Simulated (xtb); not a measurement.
# C2H7Sb (SMILES [H][Sb]([H])[CH2]C): GFN-FF

What is the energy change on altering one bond length of C2H7Sb at GFN-FF? 

Program for the calculation: xtb 6.7.1.

1 further run of the same task is left out (set aside as unsound or not needed).

### Step 1. The molecule

C2H7Sb has 10 atoms, charge 0, and is taken as a singlet. SMILES: `[H][Sb]([H])[CH2]C`. The shape comes from GFN2-xTB, which is rough for such elements, and wasn't checked as a minimum. This is one conformer, not always the lowest.

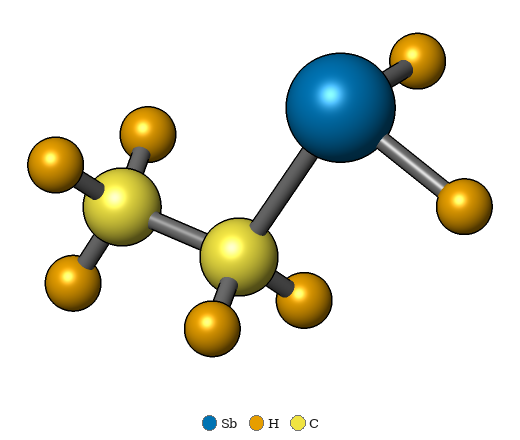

The structure, seen from a chosen angle (antimony blue, hydrogen amber, carbon yellow).

### Step 2. Energy and forces at GFN-FF

File struc.xyz:

```xyz
10
SbH2Et
Sb     1.09633     1.38225     0.72106
H      2.38835     1.46544    -0.38083
H      0.21146     2.40737    -0.30753
C      0.30608    -0.40282    -0.24146
C     -1.05801    -0.78322     0.29593
H      1.01824    -1.20877    -0.07069
H      0.25771    -0.21630    -1.31243
H     -1.43405    -1.67584    -0.20357
H     -1.01252    -0.98946     1.36438
H     -1.77359     0.02135     0.13514
```

Launch:

```
xtb struc.xyz --gff --grad -c 0 -u 0 > run.log
```

Standard output, cut to the lines that bear on the results:

```text
* xtb version 6.7.1
[...]
         ::                     SUMMARY                     ::
         :::::::::::::::::::::::::::::::::::::::::::::::::::::
         :: total energy              -1.139712784507 Eh    ::
         :: gradient norm              0.017307939225 Eh/a0 ::
         ::.................................................::
         :: bond energy               -1.190939821459 Eh    ::
         :: angle energy               0.002312842041 Eh    ::
         :: torsion energy             0.000267589604 Eh    ::
         :: repulsion energy           0.056292917269 Eh    ::
         :: electrostat energy        -0.003203085564 Eh    ::
         :: dispersion energy         -0.004325885096 Eh    ::
         :: HB energy                  0.000000000000 Eh    ::
         :: XB energy                  0.000000000000 Eh    ::
         :: bonded atm energy         -0.000117341301 Eh    ::
         :: external energy            0.000000000000 Eh    ::
         :: add. restraining           0.000000000000 Eh    ::
         :: total charge              -0.000000000000 e     ::
[...]
molecular dipole:
                 x           y           z       tot (Debye)
 q only:        0.051       0.064       0.106       0.341
           -------------------------------------------------
          | TOTAL ENERGY               -1.139712784507 Eh   |
          | GRADIENT NORM               0.017307939225 Eh/α |
           -------------------------------------------------
########################################################################
[WARNING] Runtime exception occurred
-1- gfnff_setup: Could not read topology file.
########################################################################
[...]
```

Standard error:

```text
normal termination of xtb
```

Wall time 0.032 s (1 thread of Intel Xeon Platinum 8375C at 2.90GHz (Ice Lake), shared host).

### Step 3. The distorted shape

File coord:

```
$coord
      2.458471327176      2.719914936518      1.210259978708  sb
      4.900035274715      2.877121252826     -0.872010340756  h
      0.786309371278      4.657110981394     -0.733493415821  h
      0.965115257190     -0.653378476768     -0.608639210767  c
     -1.999349137115     -1.480071295329      0.559226652061  c
      2.310902614104     -2.176403246910     -0.285930680465  h
      0.873709204542     -0.300906760003     -2.632479198458  h
     -2.709961749020     -3.166878628693     -0.384691547190  h
     -1.913385495706     -1.869808411272      2.578304529917  h
     -3.351599357375      0.040345652761      0.255377588482  h
$end
```

Launch:

```
xtb --gff --grad -P 1 -- coord > xtb.out
```

Standard output, cut to the lines that bear on the results:

```text
* xtb version 6.7.1
[...]
         ::                     SUMMARY                     ::
         :::::::::::::::::::::::::::::::::::::::::::::::::::::
         :: total energy              -1.121981713583 Eh    ::
         :: gradient norm              0.099517100252 Eh/a0 ::
         ::.................................................::
         :: bond energy               -1.163213161512 Eh    ::
         :: angle energy               0.002255663311 Eh    ::
         :: torsion energy             0.000250932578 Eh    ::
         :: repulsion energy           0.046455235108 Eh    ::
         :: electrostat energy        -0.003376788193 Eh    ::
         :: dispersion energy         -0.004273344327 Eh    ::
         :: HB energy                  0.000000000000 Eh    ::
         :: XB energy                  0.000000000000 Eh    ::
         :: bonded atm energy         -0.000080250549 Eh    ::
         :: external energy            0.000000000000 Eh    ::
         :: add. restraining           0.000000000000 Eh    ::
         :: total charge              -0.000000000000 e     ::
[...]
molecular dipole:
                 x           y           z       tot (Debye)
 q only:        0.055       0.069       0.105       0.350
           -------------------------------------------------
          | TOTAL ENERGY               -1.121981713583 Eh   |
          | GRADIENT NORM               0.099517100252 Eh/α |
           -------------------------------------------------
########################################################################
[WARNING] Runtime exception occurred
-1- gfnff_setup: Could not read topology file.
########################################################################
[...]
```

Standard error:

```text
normal termination of xtb
```

It took 0.032 s on 1 thread of Intel Xeon Platinum 8375C at 2.90GHz (Ice Lake), shared host.

### Step 4. Outcome

At GFN-FF:

```
                                                         quantity          value
                      first shape: steric energy (arbitrary zero)    -1.13971 Eh
                 first shape: dipole moment (from atomic charges)         0.34 D
                                   first shape: dispersion energy  -11.36 kJ/mol
                            first shape: largest force on an atom     0.484 eV/Å
                  distorted shape: steric energy (arbitrary zero)    -1.12198 Eh
             distorted shape: dipole moment (from atomic charges)         0.35 D
                               distorted shape: dispersion energy  -11.22 kJ/mol
                        distorted shape: largest force on an atom     3.706 eV/Å
energy change with the C4–C5 bond stretched from 1.515 to 1.742 Å       0.482 eV
```

**Reading.** With the C4–C5 bond stretched from 1.515 to 1.742 Å the energy rises by 0.48 eV (11.1 kcal/mol). The first shape isn't relaxed at this level, so the change isn't measured from a minimum. The largest force (first shape) is 0.48 eV/Å: the shape isn't a stationary point for this species at this level.
